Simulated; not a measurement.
# Stack of Al2SSe under H-SiSi-F chair, unshifted in a perpendicular field

Wanted: the out-of-plane response of the stack of Al2SSe under H-SiSi-F chair, unshifted. A positive field points along +c.

Program: an electronic-structure code. Level of theory: plane-wave DFT, r2SCAN-D4, built-in PAW, in the first sound run; inputs show where later runs differ. Results are calculated unless marked as measured.

## (1) Starting point

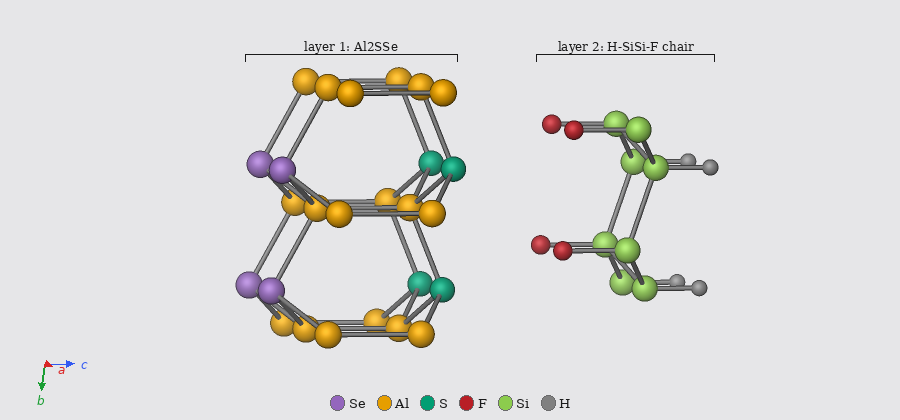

Start, viewed from the side, with the c axis across the page; selenium purple, aluminium orange, sulfur teal, fluorine red, silicon green, hydrogen grey. 2×2×1 cells are drawn. Some periodic images of atoms are drawn too.

The cell holds 8 atoms: 1 Se, 2 Al, 1 S, 1 F, 2 Si and 1 H. Its edges and angles: a = 3.676 Å, b = 3.676 Å, c = 53.241 Å, α = 90.0°, β = 90.0°, γ = 120.0°. Regions: layer 1: Al2SSe, 4 atoms (1 Se, 2 Al and 1 S); layer 2: H-SiSi-F chair, 4 atoms (1 F, 2 Si and 1 H). Vacuum lies along c.

## (2) Relaxation

The starting cell is a guess, so the in-plane lattice and the atoms are relaxed first, with the slab cut off from its images along the normal.

File input.yaml:

```yaml
crystal:
  lattice:
    - [3.6762, 0.0, 0.0]
    - [-1.8381, 3.1836825894, 0.0]
    - [0.0, 0.0, 53.2408750181]
  atoms:
    - { symbol: Se, position: [0.3333333333, 0.6666666667, 0.3953729159] }
    - { symbol: Al, position: [0.0, 0.0, 0.4177263409] }
    - { symbol: Al, position: [0.0, 0.0, 0.4631801393] }
    - { symbol: S, position: [0.3333333333, 0.6666666667, 0.4789717489] }
    - { symbol: F, position: [0.6666666667, 0.3333333333, 0.5325020487] }
    - { symbol: Si, position: [0.6666666667, 0.3333333333, 0.5640567517] }
    - { symbol: Si, position: [0.3333333333, 0.6666666667, 0.5779558471] }
    - { symbol: H, position: [0.3333333333, 0.6666666667, 0.6046270841] }
  periodic: [true, true, false]
kpoints:
  mp_grid: { grid: [12, 12, 1] }
hamiltonian:
  xc: r2scan
  dispersion: d4
scf:
  occupations: { method: fermi_dirac, width: 0.05 }
  convergence: { dr2_threshold: 1.0e-09 }
relax:
  f_tol: 0.004
  max_steps: 90
  cell: {}
output:
  write_potential: true
  write_density: true
  volumetric_format: npy
```

On the command line:

```bash
$ dft run input.yaml --threads 4 --pin off --max-ram 6144MiB --backend cpu --events-out ev --progress --plain --runs-dir out
```

Numbers of over 12 decimals in the logs are rounded to 6 here.

The log of the run:

```text
Warning: relax.cell: scf.convergence.dr2_threshold = 1e-9 eV is looser than the 1.7899630649e-10 eV advised for a relaxation that steers and ends on the stress (1e-10 eV for each atom of the cell: 8, times the square of relax.cell.stress_2d_tol = 0.05 N/m over 21.1 Å (the atoms' height at the walk's start and 5 Å past either face), 2.365e-2 GPa, over a crystal's default 0.05). What an SCF threshold leaves in a stress goes as its square root, and in the free energy as the threshold itself, and one threshold admits the most on a small cell: [figures from the program's tests cut] Set scf.convergence.dr2_threshold to 1.7899630649e-10 eV or tighter. [rest of the remark cut]
Engine: dft, x86_64-unknown-linux-gnu
Pseudopotentials: kind: paw
Pseudopotential: Se, paw, valence charge 16, recommended cutoff 500 eV (meta_gga), Se.paw
Pseudopotential: Al, paw, valence charge 3, recommended cutoff 500 eV (meta_gga), Al.paw
Pseudopotential: S, paw, valence charge 6, recommended cutoff 500 eV (meta_gga), S.paw
Pseudopotential: F, paw, valence charge 7, recommended cutoff 500 eV (meta_gga), F.paw
Pseudopotential: Si, paw, valence charge 4, recommended cutoff 500 eV (meta_gga), Si.paw
Pseudopotential: H, paw, valence charge 1, recommended cutoff 500 eV (meta_gga), H.paw
Functional definition: r2SCAN
  parameter k0 = 0.174
  parameter k1 = 0.065
  parameter a1 = 4.9479
  exchange = r2scan_x(k0 = k0, k1 = k1, a1 = a1)
  correlation = r2scan_c
Crystal: 8 atoms, lattice volume = 623.123 Å³
Basis set: ecut = 500 eV, 15939 PW (Γ), exchange–correlation on 108×108×1600 points (64 copies of the dense FFT grid, shifted against one another)
Bands: 30, of which v1, the nominal top of the filled ones, is band 22 counted from 1 (21 counted from 0)
Symmetry: 6 space group operations
Space group: P3m1 (ITA 156), of the structure as read, at distance tolerance 8.5e-5 Å
k-points: 19 of 144 (time reversal used)
Non-local potential: Se, projectors of the file, l = 0: 2, l = 1: 2, l = 2: 3, l = 3: 1
Non-local potential: Al, projectors of the file, l = 0: 2, l = 1: 2, l = 2: 1
Non-local potential: S, projectors of the file, l = 0: 2, l = 1: 2, l = 2: 2
Non-local potential: F, projectors of the file, l = 0: 2, l = 1: 2, l = 2: 1
Non-local potential: Si, projectors of the file, l = 0: 2, l = 1: 2, l = 2: 2
Non-local potential: H, projectors of the file, l = 0: 2, l = 1: 1
PAW form: soft (Blöchl's): semilocal exchange-correlation on the pseudo side does not see the compensation charge
PAW frozen core: Se, regenerated for the run's functional (the file was generated under x = pbe(κ = 0.804, μ = 0.219515), c = pbe(β = 0.066725))
PAW frozen core: Al, regenerated for the run's functional (the file was generated under x = pbe(κ = 0.804, μ = 0.219515), c = pbe(β = 0.066725))
PAW frozen core: S, regenerated for the run's functional (the file was generated under x = pbe(κ = 0.804, μ = 0.219515), c = pbe(β = 0.066725))
PAW frozen core: F, regenerated for the run's functional (the file was generated under x = pbe(κ = 0.804, μ = 0.219515), c = pbe(β = 0.066725))
PAW frozen core: Si, regenerated for the run's functional (the file was generated under x = pbe(κ = 0.804, μ = 0.219515), c = pbe(β = 0.066725))
PAW one-centre angular grid: Se, 590 points (default); XC on 160 Gauss nodes
PAW one-centre angular grid: Al, 302 points (default); XC on 160 Gauss nodes
PAW one-centre angular grid: S, 302 points (default); XC on 160 Gauss nodes
PAW one-centre angular grid: F, 302 points (default); XC on 160 Gauss nodes
PAW one-centre angular grid: Si, 302 points (default); XC on 160 Gauss nodes
PAW one-centre angular grid: H, 302 points (default); XC on 160 Gauss nodes
Initial density: superposition of atomic densities (neutral atoms: chi_scale 0, normalization atom), corrected by the library's trained network
Initial wavefunctions: pseudopotential atomic-orbital guess
Functional: x = r2scan, c = r2scan; τ floored in thin density (d = 2e-4 eV/Å³)
SCF iter   1: F=—  HF=-9572.859498 eV  |F-HF|=—  |Δ(HF+E_count)|=         —  Δρ=2.60e-3  dr2=2.49e-1  dr2_τ=9.97e-2  ethr=1.77e-3  ⟨swp⟩=13.2  Hψ=4477  notcnv=0  defer=12
preconditioner: auto → Resta (q_TF=auto, 1.754 Å⁻¹)  ε∞=1.7  [insulator: Δε(μ)=1.424 eV  Ē_g=10.011 eV  σ=0.050 eV  W_gap=1.00  n_scr=28 (ndim 8)  ℏωp=8.4 eV  f_vac=0.732  D(μ)=0.00/eV (n_scr^D=0)  ε∞_Penn≈1.7  vacuum switching on, ρ_ref=7.3e-3 e/Å³]
SCF iter   2: F=—  HF=-9572.889628 eV  |F-HF|=—  |Δ(HF+E_count)|=   3.01e-2  Δρ=2.09e-3  dr2=8.07e-2  dr2_τ=1.46e-3  ethr=5.67e-4  ⟨swp⟩=4.5  Hψ=1255  notcnv=0  defer=43
SCF iter   3: F=—  HF=-9572.877666 eV  |F-HF|=—  |Δ(HF+E_count)|=   1.20e-2  Δρ=1.04e-3  dr2=2.47e-2  dr2_τ=3.30e-4  ethr=1.83e-4  ⟨swp⟩=4.0  Hψ=1173  notcnv=0  defer=42
SCF iter   4: F=—  HF=-9572.874865 eV  |F-HF|=—  |Δ(HF+E_count)|=   2.80e-3  Δρ=6.07e-4  dr2=2.83e-3  dr2_τ=1.31e-4  ethr=5.62e-5  ⟨swp⟩=2.8  Hψ=925  notcnv=0  defer=42
SCF iter   5: F=—  HF=-9572.874765 eV  |F-HF|=—  |Δ(HF+E_count)|=   1.00e-4  Δρ=2.29e-4  dr2=4.56e-4  dr2_τ=1.90e-5  ethr=6.43e-6  ⟨swp⟩=2.7  Hψ=1137  notcnv=0  defer=41
SCF iter   6: F=—  HF=-9572.874992 eV  |F-HF|=—  |Δ(HF+E_count)|=   2.27e-4  Δρ=1.03e-4  dr2=6.63e-4  dr2_τ=2.00e-6  ethr=1.04e-6  ⟨swp⟩=2.8  Hψ=1011  notcnv=0  defer=41
SCF iter   7: F=—  HF=-9572.874926 eV  |F-HF|=—  |Δ(HF+E_count)|=   6.55e-5  Δρ=4.89e-5  dr2=1.92e-4  dr2_τ=2.87e-7  ethr=1.04e-6  ⟨swp⟩=1.9  Hψ=640  notcnv=0  defer=41
SCF iter   8: F=—  HF=-9572.874898 eV  |F-HF|=—  |Δ(HF+E_count)|=   2.87e-5  Δρ=1.33e-5  dr2=6.08e-6  dr2_τ=4.67e-8  ethr=4.36e-7  ⟨swp⟩=2.1  Hψ=789  notcnv=0  defer=41
SCF iter   9: F=—  HF=-9572.874894 eV  |F-HF|=—  |Δ(HF+E_count)|=   3.32e-6  Δρ=9.04e-6  dr2=3.68e-7  dr2_τ=3.24e-8  ethr=1.38e-8  ⟨swp⟩=3.3  Hψ=1132  notcnv=0  defer=41
SCF iter  10: F=—  HF=-9572.874873 eV  |F-HF|=—  |Δ(HF+E_count)|=   2.15e-5  Δρ=2.03e-6  dr2=4.20e-8  dr2_τ=1.98e-9  ethr=8.36e-10  ⟨swp⟩=3.1  Hψ=1060  notcnv=0  defer=41
SCF iter  11: F=—  HF=-9572.874873 eV  |F-HF|=—  |Δ(HF+E_count)|=   3.42e-8  Δρ=5.70e-7  dr2=3.76e-9  dr2_τ=1.42e-10  ethr=9.54e-11  ⟨swp⟩=2.8  Hψ=1048  notcnv=0  defer=41
SCF iter  12: F=—  HF=-9572.874873 eV  |F-HF|=—  |Δ(HF+E_count)|=  3.91e-10  Δρ=2.46e-7  dr2=1.95e-9  dr2_τ=3.87e-11  ethr=2.27e-12  ⟨swp⟩=11.4  Hψ=4118  notcnv=0
SCF iter  13: F=-9572.874873 eV  HF=-9572.874873 eV  |F-HF|=1.29e-10  |Δ(HF+E_count)|=  3.97e-10  Δρ=9.22e-8  dr2=2.35e-10  dr2_τ=4.83e-12  ethr=2.27e-12  ⟨swp⟩=7.8  Hψ=3426  notcnv=0
SCF 1 converged in 13 iterations: F = -9572.874873 eV  dr2 = 2.35e-10
[...]
Basis set: ecut = 500 eV, 16371 PW (Γ), exchange–correlation on 120×120×1600 points (64 copies of the dense FFT grid, shifted against one another)
Initial wavefunctions: pseudopotential atomic-orbital guess (no wavefunctions were taken with the density)
iter 1 solved again at ethr=7.47e-7 eV; its pass at ethr=3.10e-3 eV (dr2=3.29e-4 eV) is discarded
SCF iter   1: F=—  HF=-9573.285881 eV  |F-HF|=—  |Δ(HF+E_count)|=         —  Δρ=6.41e-5  dr2=1.08e-6  dr2_τ=1.82e-6  ethr=7.47e-7  ⟨swp⟩=4.6  Hψ=6171  notcnv=0
preconditioner: auto → Resta (q_TF=auto, 1.741 Å⁻¹)  ε∞=1.7  [insulator: Δε(μ)=1.193 eV  Ē_g=9.838 eV  σ=0.050 eV  W_gap=1.00  n_scr=28 (ndim 8)  ℏωp=8.2 eV  f_vac=0.734  D(μ)=0.00/eV (n_scr^D=0)  ε∞_Penn≈1.7  vacuum switching on, ρ_ref=7.0e-3 e/Å³]
SCF iter   2: F=—  HF=-9573.286422 eV  |F-HF|=—  |Δ(HF+E_count)|=   5.40e-4  Δρ=3.20e-5  dr2=4.80e-7  dr2_τ=6.52e-6  ethr=2.45e-9  ⟨swp⟩=4.1  Hψ=1736  notcnv=0  defer=1
SCF iter   3: F=—  HF=-9573.286758 eV  |F-HF|=—  |Δ(HF+E_count)|=   3.37e-4  Δρ=1.27e-5  dr2=1.88e-7  dr2_τ=4.55e-7  ethr=1.09e-9  ⟨swp⟩=3.0  Hψ=1292  notcnv=0  defer=1
SCF iter   4: F=—  HF=-9573.286868 eV  |F-HF|=—  |Δ(HF+E_count)|=   1.10e-4  Δρ=1.92e-6  dr2=3.21e-8  dr2_τ=6.31e-9  ethr=4.28e-10  ⟨swp⟩=4.0  Hψ=1407  notcnv=0  defer=1
SCF iter   5: F=—  HF=-9573.286874 eV  |F-HF|=—  |Δ(HF+E_count)|=   5.89e-6  Δρ=8.54e-7  dr2=1.34e-8  dr2_τ=1.05e-9  ethr=7.28e-11  ⟨swp⟩=3.2  Hψ=1195  notcnv=0  defer=1
SCF iter   6: F=—  HF=-9573.286876 eV  |F-HF|=—  |Δ(HF+E_count)|=   1.32e-6  Δρ=4.47e-7  dr2=1.28e-8  dr2_τ=1.18e-10  ethr=3.05e-11  ⟨swp⟩=2.8  Hψ=1071  notcnv=0  defer=1
iter 7 met the thresholds in force, and the SCF goes on: an eigenvalue changes by 5.48 meV, over its tolerance of 1.09 meV (output.eigenvalues, Limitations)
SCF iter   7: F=-9573.286876 eV  HF=-9573.286876 eV  |F-HF|=2.39e-9  |Δ(HF+E_count)|=   5.48e-8  Δρ=1.28e-7  dr2=3.34e-10  dr2_τ=8.09e-12  ethr=2.27e-12  ⟨swp⟩=15.1  Hψ=4907  notcnv=0
iter 8 met the thresholds in force, and the SCF goes on: an eigenvalue changes by 4.84 meV, over its tolerance of 1.05 meV (output.eigenvalues, Limitations)
SCF iter   8: F=-9573.286876 eV  HF=-9573.286876 eV  |F-HF|=4.47e-10  |Δ(HF+E_count)|=   2.00e-9  Δρ=4.90e-8  dr2=4.86e-11  dr2_τ=1.01e-12  ethr=1.00e-12  ⟨swp⟩=8.1  Hψ=3417  notcnv=0
Mixer restart at iter 8: flushing history
SCF iter   9: F=-9573.286876 eV  HF=-9573.286876 eV  |F-HF|=8.55e-11  |Δ(HF+E_count)|=  6.28e-10  Δρ=6.73e-8  dr2=1.65e-10  dr2_τ=1.05e-12  ethr=1.00e-12  ⟨swp⟩=8.6  Hψ=3515  notcnv=0
SCF 7 converged in 9 iterations: F = -9573.286876 eV  dr2 = 1.65e-10
relax step   7: F+E_penalty+E_count = -9573.28687572 eV  Δ(F+E_penalty+E_count) = -8.331e-4 eV  max|allowed force component| = 1.984e-3 eV/Å  Δτ_max = 0.0000 Å  P = +0.004 N/m  Ω = 650.962 Å³  fix = [c, alpha, beta]  reactions: c +0.000 N/m  stress off target by 3.61e-3 N/m on what of the cell is left free  SCF on the basis re-selected at this cell (its energy is not comparable with the rows above)  (9 SCF iters)
basis re-selected at this cell: Δ(F+E_penalty+E_count) = -8.331e-4 eV, ΔP = -0.004 N/m vs the last step (what re-selecting the basis moved, of the pressure what is left beyond the Pulay correction that the steps carried, after the strain that the cell walked since its last selection, with what the two solves' SCF thresholds leave and, on support functions, any second-order correction that the steps lacked; it is no measure of the basis error at this ecutwfc). The dense FFT grid was sized anew with the basis: this SCF ran on 30×30×400 points, the steps before it on 27×27×400, so part of this shift can come from that change (see relax.cell in the input reference). [rest of the remark cut]
WARN: The output density's exchange-correlation potential varies sharply where the density is thin. Do not read a vacuum level from v_tot or v_xc, or from such a field of the output density. On a cell that repeats whose density bears no net charge and no dipole along the vacuum's axis use v_es (v_loc + v_h of the components); under efield.dipole_correction with no amplitude use v_es + v_field, which holds any externa [...]
SCF converged after 9 iterations
an eigenvalue changed by more than its tolerance at an iteration that met the thresholds in force, so the SCF went on 2 times, its first undamped step at iteration 8: the last check found none over its tolerance
Free energy (F): -9573.286876 eV
Harris-Foulkes:  -9573.286876 eV  (|F-HF|=8.55e-11)
Internal energy: -9573.286875 eV  (E = F + TS)
E sigma→0 (E₀):  -9573.286875 eV
Entropy (-TS):   -0.000001 eV (-0.000 meV/atom)
Fermi energy:    -4.368729 eV
--- Per-component energies (eV) ---
  E_band       = -934.055959
  E_kinetic    = 575.919789
  E_local      = -132258.410160  (includes V_loc(G=0)·N_el)
  E_nonlocal   = -423.607040
  E_hartree    = 65758.418176
  E_xc         = -454.462095
  E_vxc        = -491.045337  (∫ρ·V_xc dr)
  E_paw        = -4723.230795  (= ΣΔE_a)
  E_vpaw       = 120.270937  (= ΣTr[D̂ρ^β])
  E_aug_tail   = 0.000392  (compensation charges beyond the density's cutoff)
  E_vtau       = 25.981109  (kinetic-family band-sum trace: ∫τ·v_τ [+ j·A + Jᵃ·Aᵃ] dr)
  E_ewald      = 61954.787385
  E_disp       = -0.523515  (pairwise vdW)
  E_core_change = -2.179011  (= ΣΔE_core)
  E_smearing   = -0.000001  (= −TS)
  E_closure    = -0.000000  (closes the sum)
  Σ components = -9573.286876   (vs F -9573.286876, Δ=0.00e0)
--- Forces (eV/Å), atoms counted from 1 ---
  atom   1  Se     0.00000000     0.00000000    -0.00093101
  atom   2  Al     0.00000000    -0.00000000     0.00197563
  atom   3  Al    -0.00000000    -0.00000000    -0.00131026
  atom   4  S     -0.00000000     0.00000000     0.00038295
  atom   5  F     -0.00000000    -0.00000000     0.00002727
  atom   6  Si    -0.00000000     0.00000000    -0.00027507
  atom   7  Si     0.00000000    -0.00000000     0.00036823
  atom   8  H      0.00000000    -0.00000000    -0.00030433
  max |Σ_I F_I| component: 6.66e-5 eV/Å
--- 2D stress c σ (N/m, compression-positive) ---
        0.003612       0.000000      -0.000000
        0.000000       0.003612       0.000000
       -0.000000       0.000000       0.000000
  P = ½ c Tr σ = 0.0036 N/m
--- Band table (eV; the first three rows and the last of 19) ---
  k-point 0: bands = [... 18 lower, -6.0066, -5.6532, -5.6532, -5.1977, -3.8524, -1.9891, -1.5207, -1.5207, ... 4 higher]
  k-point 1: bands = [... 18 lower, -6.2948, -6.1058, -5.8258, -5.1146, -3.5672, -1.6555, -1.5967, -1.1761, ... 4 higher]
  k-point 2: bands = [... 18 lower, -7.3496, -6.3541, -6.2087, -5.0461, -3.2880, -1.8636, -1.2432, -0.8556, ... 4 higher]
  k-point 18: bands = [... 18 lower, -8.9744, -7.5037, -6.7649, -6.0199, -2.6247, -1.8624, -0.8978, -0.2257, ... 4 higher]
  the weakly bound empty levels are not read free of the cell's end (no_gap_told)
--- Relaxed structure (6 steps of the walk, 6 accepted, 1 SCFs on fresh bases) ---
  F+E_penalty+E_count = -9573.28687572 eV   max|allowed force component| = 1.984e-3 eV/Å   (the final SCF, on the basis selected at the relaxed cell)
  cell:  # Å, volume = 650.9616 Å³
    - [3.757420, 0, 0]
    - [-1.878710, 3.254021, 0]
    - [0, 0, 53.2408750181]
  atoms:
    - { symbol: Se, position: [0.333333, 0.666667, 0.395430] }
    - { symbol: Al, position: [-2.1066084543319595e-17, -3.2381504885438916e-17, 0.416770] }
    - { symbol: Al, position: [-1.3240791889928993e-17, -3.2381504885438916e-17, 0.465144] }
    - { symbol: S, position: [0.333333, 0.666667, 0.482935] }
    - { symbol: F, position: [0.666667, 0.333333, 0.531751] }
    - { symbol: Si, position: [0.666667, 0.333333, 0.561855] }
    - { symbol: Si, position: [0.333333, 0.666667, 0.576243] }
    - { symbol: H, position: [0.333333, 0.666667, 0.604265] }
```

Wall time 3 min (4 threads of Intel Xeon Platinum 8259CL at 2.50GHz (Skylake/Cascade Lake), shared host); peak memory 2.4 GiB.

Step by step:

```
step  energy less that of the first step (eV)  largest force component (eV/Å)  volume (Å³)
   1                                   0.0000                          2.6472       623.12
   2                                  -0.3542                          1.4602       638.92
   3                                  -0.4100                          0.1515       649.57
   4                                  -0.4110                          0.0478       650.42
   5                                  -0.4112                          0.0117       650.91
   6                                  -0.4112                          0.0020       650.96
  7*                                  -0.4120                          0.0020       650.96
```

Relaxation steps marked * repeat the geometry before them on a plane-wave basis chosen anew for their cell, so energy and pressure can jump there.

Forces are held to the 6 operations that the run works with; a distortion that breaks them can't arise in this run.

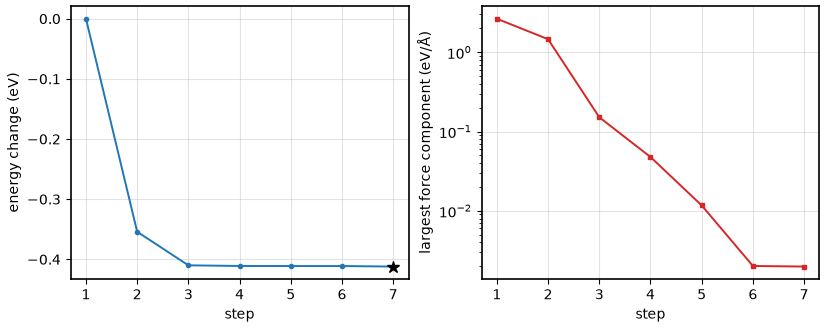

Energy and largest force along the relaxation. Stars mark steps on a basis chosen anew.

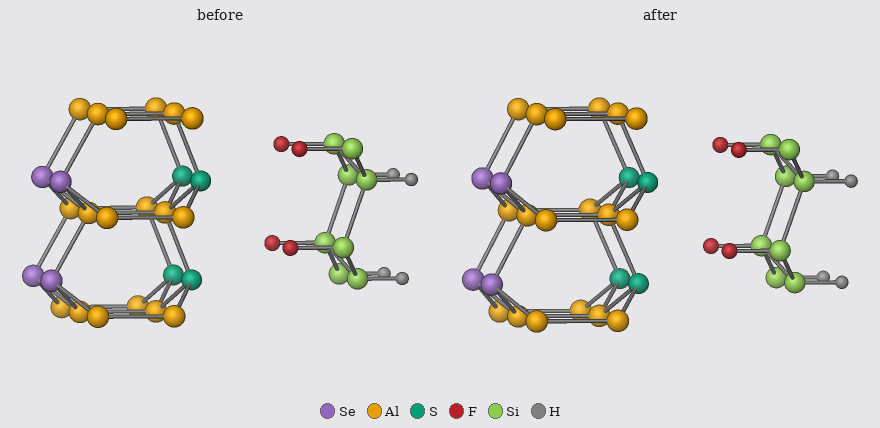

The structure before and after the relaxation, drawn at the same scale.

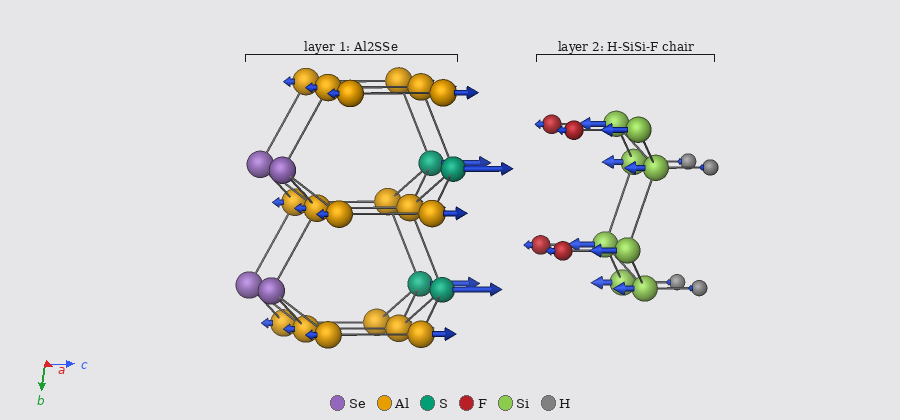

Displacements in the relaxation, exaggerated, measured against the changing cell; the longest in the cell stands for 0.21 Å. 2×2×1 cells are drawn. Some periodic images of atoms are drawn too.

```csv
cell as run,before,after,change
a (Å),3.676,3.757,+2.2 %
b (Å),3.676,3.757,+2.2 %
```

The atoms that moved most (Å, along periodic axes as changes of fractional coordinates times the final cell, across vacuum about the mean position):

```csv
atom,dx,dy,dz,length
S4,0.000,0.000,0.211,0.211
Si6,0.000,0.000,-0.117,0.117
Al3,0.000,0.000,0.105,0.105
Si7,0.000,0.000,-0.091,0.091
Al2,0.000,0.000,-0.051,0.051
F5,0.000,0.000,-0.040,0.040
H8,0.000,0.000,-0.019,0.019
```

The lattice constant a goes from 3.676 to 3.757 Å.

(Part 1 of 4 ends here.)

[Logs are printed without paths, hosts, clocks, repeated set-up lines and the standing remarks that a program may print on its own settings, such as how far it seeks lower states.]

[Hosts, paths, dates, database ids (printed as entryN), source tags and the programs' standing remarks are cut or masked in the printed files.]

[Maps of the electrostatic potential energy from the program leave out the sawtooth potential of an applied field or a dipole correction, so their vacuum need not be flat; planar profiles and work functions include it.]
